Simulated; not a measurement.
## A series of single points on AcP

System: AcP (Pm-3m, 2 atoms in the cell).
Method: DFT PBEsol, scalar-relativistic, plane waves, PAW, no spin polarisation.

The 6 runs differ only in the geometry, by an even scaling of the cell at fixed fractional positions. The structure was built on a prototype by a generator; it need not be a known phase.

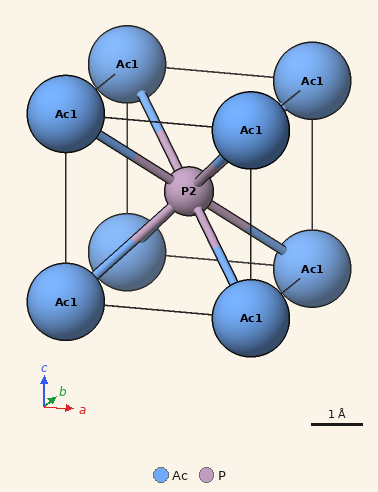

Figure 1. The structure of run 4 (ball-and-stick view of the cell of the calculation, seen slightly off an axis; atoms are numbered from 1 in the order of the input).

**Input of run 4**
```yaml
crystal:
  lattice:
    - [3.8629881684, 0.0, 0.0]
    - [0.0, 3.8629881684, 0.0]
    - [0.0, 0.0, 3.8629881684]
  atoms:
    - { symbol: Ac, position: [0.0, 0.0, 0.0] }
    - { symbol: P, position: [0.5, 0.5, 0.5] }
basis:
  ecutwfc: 600
  ecutrho_ratio: 5
kpoints:
  mp_grid: { grid: [6, 6, 6] }
hamiltonian:
  xc: pbesol
scf:
  occupations: { method: gaussian, width: 0.05 }
output:
  forces: true
  stress: true
  eigenvalues: true
```

Command:
```bash
dft run input.yaml --threads 4 --pin off --max-ram 8192MiB --backend cpu --events-out ev --progress --plain --runs-dir out
```

Lattice vectors (Å) and fractional positions of run 4:
```
   3.862988    0.000000    0.000000
   0.000000    3.862988    0.000000
   0.000000    0.000000    3.862988
Ac  0.000000  0.000000  0.000000
P   0.500000  0.500000  0.500000
```

Run 2 differs from it as follows:
```diff
-    - [3.8629881684, 0.0, 0.0]
-    - [0.0, 3.8629881684, 0.0]
-    - [0.0, 0.0, 3.8629881684]
+    - [3.7331242787, 0.0, 0.0]
+    - [0.0, 3.7331242787, 0.0]
+    - [0.0, 0.0, 3.7331242787]
```

**Results, with one run withheld**

| run | volume per atom (Å³) | free energy per atom, from the lowest run given (meV) | pressure (GPa) |
| --- | --- | --- | --- |
| 1 | 25.674 | 0.00 | −0.03 |
| 2 | 26.013 | ? | ? |
| 3 | 27.382 | 23.60 | −4.19 |
| 4 | 28.823 | 73.35 | −6.75 |
| 5 | 30.340 | 147.27 | −8.76 |
| 6 | 31.937 | 242.76 | −10.31 |

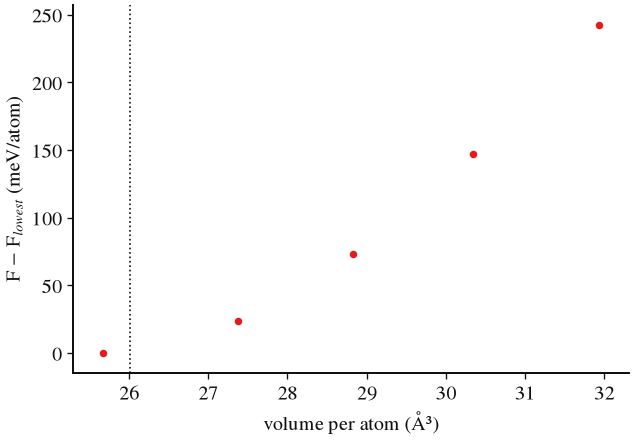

Figure 2. Free energy per atom of the runs given; the dotted line marks run 2.

Estimate the energy of run 2 from the others.

A cubic polynomial in V^(−2/3) (the Birch–Murnaghan form), fitted to the 5 runs given, misses them by at most 0.01 meV per atom. With x = V^(−2/3) − 0.10670 Å⁻², it reads F = 67.878 − 16483 x + 9.9532e+05 x² + 6.3917e+05 x³ (meV per atom). At run 2 it gives 1.03 meV per atom, and the run itself gives 1.04. The slope of the fit gives a pressure −dF/dV of −0.96 GPa there, and the run prints −0.95 GPa. The fit has no minimum inside this range.

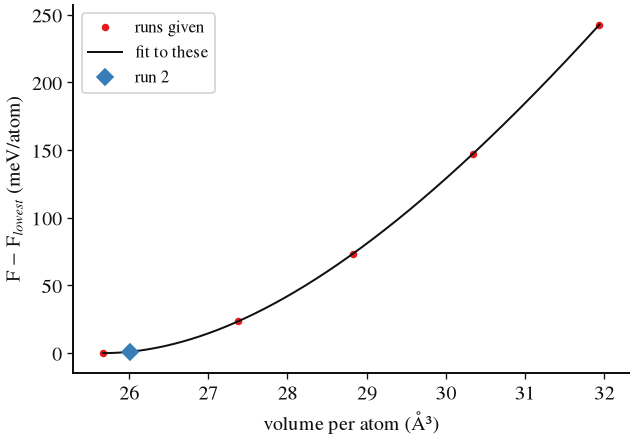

Figure 3. The fit and the withheld run.

**Output, shortened to warnings, some set-up lines, iterations and results (run 2)**
```
Basis set: ecut = 600 eV, 1743 PW (Γ), exchange–correlation on 72×72×72 points (8 copies of the dense FFT grid, shifted against one another)
Symmetry: 48 space group operations
k-points: 20 of 216
Initial density: superposition of atomic densities (chi_scale 0.1, normalization cell, long waves kept (reshape's long-wave potential 0.00 eV rms))
[...]
SCF iter   1: F=—  HF=-16600.739773 eV  |F-HF|=—  |Δ(HF+E_count)|=         —  Δρ=1.93e-2  dr2=1.96e-1  ethr=3.10e-3  ⟨swp⟩=10.2  Hψ=2516  notcnv=0
SCF iter   2: F=—  HF=-16600.721075 eV  |F-HF|=—  |Δ(HF+E_count)|=   1.87e-2  Δρ=1.26e-2  dr2=8.36e-2  ethr=7.54e-4  ⟨swp⟩=1.6  Hψ=518  notcnv=0
SCF iter   3: F=—  HF=-16600.712704 eV  |F-HF|=—  |Δ(HF+E_count)|=   8.37e-3  Δρ=1.52e-3  dr2=2.34e-3  ethr=3.22e-4  ⟨swp⟩=2.0  Hψ=418  notcnv=0  defer=1
SCF iter   4: F=—  HF=-16600.712767 eV  |F-HF|=—  |Δ(HF+E_count)|=   6.25e-5  Δρ=5.42e-4  dr2=8.19e-5  ethr=9.00e-6  ⟨swp⟩=2.0  Hψ=415  notcnv=0  defer=1
SCF iter   5: F=—  HF=-16600.712807 eV  |F-HF|=—  |Δ(HF+E_count)|=   4.06e-5  Δρ=8.92e-5  dr2=3.70e-6  ethr=3.15e-7  ⟨swp⟩=2.3  Hψ=505  notcnv=0  defer=1
SCF iter   6: F=-16600.712808 eV  HF=-16600.712808 eV  |F-HF|=9.81e-9  |Δ(HF+E_count)|=   4.68e-7  Δρ=9.90e-6  dr2=5.30e-8  ethr=3.85e-10  ⟨swp⟩=8.4  Hψ=2308  notcnv=0
SCF 1 converged in 6 iterations: F = -16600.712808 eV  dr2 = 5.30e-8
SCF converged after 6 iterations
Free energy (F): -16600.712808 eV
Harris-Foulkes:  -16600.712808 eV  (|F-HF|=9.81e-9)
Internal energy: -16600.711128 eV  (E = F + TS)
E sigma→0 (E₀):  -16600.711968 eV
Entropy (-TS):   -0.001680 eV (-0.840 meV/atom)
Fermi energy:    13.337283 eV
--- Per-component energies (eV) ---
  E_band       = -578.676170
  E_kinetic    = 468.837087
  E_local      = -3323.517749  (includes V_loc(G=0)·N_el)
  E_nonlocal   = 668.373164
  E_hartree    = 1169.525782
  E_xc         = -676.098950
  E_vxc        = -286.272108  (∫ρ·V_xc dr)
  E_paw        = -12033.320984  (= ΣΔE_a)
  E_vpaw       = -445.146911  (= ΣTr[D̂ρ^β])
  E_aug_tail   = 0.000667  (compensation charges beyond the density's cutoff)
  E_ewald      = -2874.794051
  E_core_change = 0.283905  (= ΣΔE_core)
  E_smearing   = -0.001680  (= −TS)
  E_closure    = -0.000000  (closes the sum)
  Σ components = -16600.712808   (vs F -16600.712808, Δ=0.00e0)
--- Forces (eV/Å), atoms counted from 1 ---
  atom   1  Ac    -0.00000000     0.00000000     0.00000000
  atom   2  P      0.00000000    -0.00000000    -0.00000000
  max |Σ_I F_I| component: 1.12e-30 eV/Å
--- Stress (GPa, compression-positive) ---
       -0.952623       0.000000       0.000000
        0.000000      -0.952623       0.000000
        0.000000       0.000000      -0.952623
  P = ⅓ Tr σ = -0.9526 GPa (-9.526 kbar)
```

Notes: Spin–orbit coupling is left out, which matters for Ac.

Run times: 6 timed runs behind this (PBEsol single point; inputs of 2 atoms) needed 1 to 2.2 s of wall time each (median 1.2 s), on 4 threads of AMD EPYC 7R43 (Zen 3). The hosts were shared, so the times are rough. The program was a development build.
